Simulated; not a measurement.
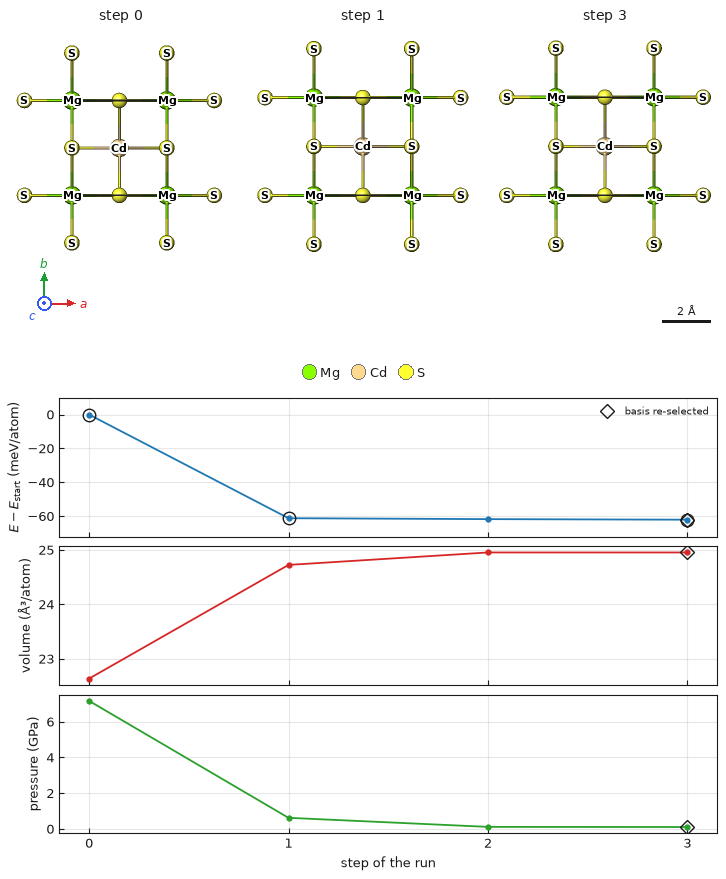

Frames of a relaxation of solid MgCd$_{2}$S$_{3}$ (a generated structure, set up in I-4m2) (coarse preliminary run), marked on the history of the run. A ball-and-stick model of the conventional cell (2 times the calculation's cell), seen along the c axis. Lengths and directions refer to the drawn axes.

The calculation used an electronic-structure code, DFT PBE, scalar-relativistic, plane waves, PAW. Settings: plane-wave cutoff 420 eV; k-point mesh 6 × 6 × 6; occupations gaussian; smearing width 0.1 eV; no spin polarisation; cell and atoms relaxed; force threshold 0.04 eV/Å; at most 70 steps.

**Describe the path.**

The largest moves relative to the cell, 0.10 Å, are those of S atoms. By element the largest moves are S 0.10 Å, Cd 0.05 Å. Mg stays in place. The volume changes by +10.2 %, with a = b 4.001 → 4.139 Å (+3.4 %), c 16.973 → 17.484 Å (+3.0 %). Some distances before and after: Cd–S 2.450 → 2.559 Å, Mg–S 2.450 → 2.473 Å. Among the angles between lasting bonds that change: Mg–S–Mg 109.5° → 113.6°, S–Mg–S 109.5° → 113.6°, S–Mg–S 109.5° → 107.5°. The space group stays I-4m2 (No. 119). The energy falls by 62.1 meV per atom in 2 accepted moves (3 points after the start). Largest force component: 0.9 eV/Å at the start, 0.0039 eV/Å at the end. The pressure goes from 7.17 to 0.11 GPa. At 1 point the geometry stayed and the basis and grid were re-selected for the new cell (energy shift of 0.3 meV per atom at most each time). Cost: 79 s on 1 thread of Intel(R) Xeon(R) Platinum 8259CL CPU @ 2.50GHz (Skylake/Cascade Lake), with other jobs on the host, peak memory 0.5 GiB. Energy changes below include the shifts from bases selected anew. From step 0 to 1: S atoms move most (0.11 Å), volume +9.2 %, energy −61.2 meV per atom. From step 1 to 3: volume +0.9 %, energy −0.9 meV per atom.

| step | E − E(0), meV/atom | largest force component, eV/Å | pressure, GPa | volume, Å³/atom | note |
| --- | --- | --- | --- | --- | --- |
| 0 | 0.00 | 0.9008 | 7.17 | 22.637 |  |
| 1 | -61.19 | 0.0370 | 0.62 | 24.726 |  |
| 2 | -61.73 | 0.0040 | 0.12 | 24.954 |  |
| 3 | -62.06 | 0.0039 | 0.11 | 24.954 | same geometry, new basis |
